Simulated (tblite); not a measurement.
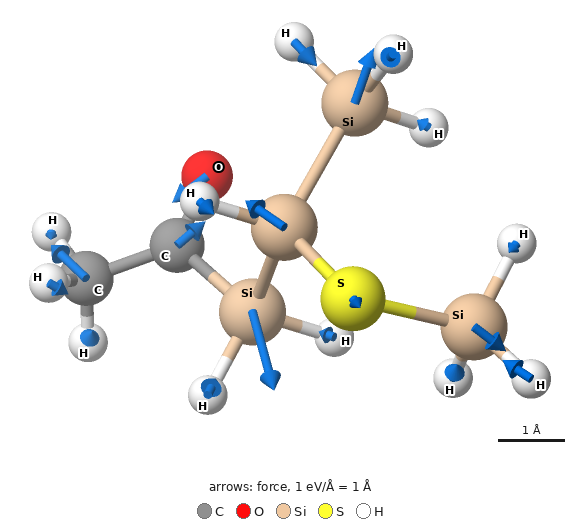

Starting geometry of C2H12OSSi4 with the computed forces as blue arrows. Style: ball-and-stick. Shown at a tilt.

The calculation used tblite 0.8.0, GFN2-xTB geometry optimisation, gas phase. 

Question: What follows when this structure is relaxed?

Answer: It isn't relaxed: the largest force vector, on a Si atom, is 1.59 eV/Å. The final displacements have little in common with the starting forces (cosine between the two patterns 0.11). The atom that moves furthest after the best rigid fit is an H atom (1.06 Å). Largest moves by element: H 1.06 Å, O 0.87 Å, Si 0.71 Å, C 0.55 Å, S 0.30 Å. Near-neighbour distances that change, for instance: C–Si 1.877 → 1.926 Å, S–Si 2.158 → 2.195 Å, Si–Si 2.299 → 2.334 Å, H–Si 1.488 → 1.457 Å. Among the angles between lasting bonds that change: Si–Si–H 109.1° → 125.4°, C–Si–Si 107.2° → 96.6°, C–Si–H 112.4° → 104.0°. Among other motions, groups turn about C–Si by about 40°, Si–Si by about 25°. The energy falls by 0.361 eV in 242 geometry steps.

Time and hardware: the GFN2-xTB geometry optimisation behind this (20 atoms in its input) took 5.7 s of wall time on one thread of Arm Neoverse N1, with a peak memory of 0.19 GiB. The host was shared, so the time is rough.
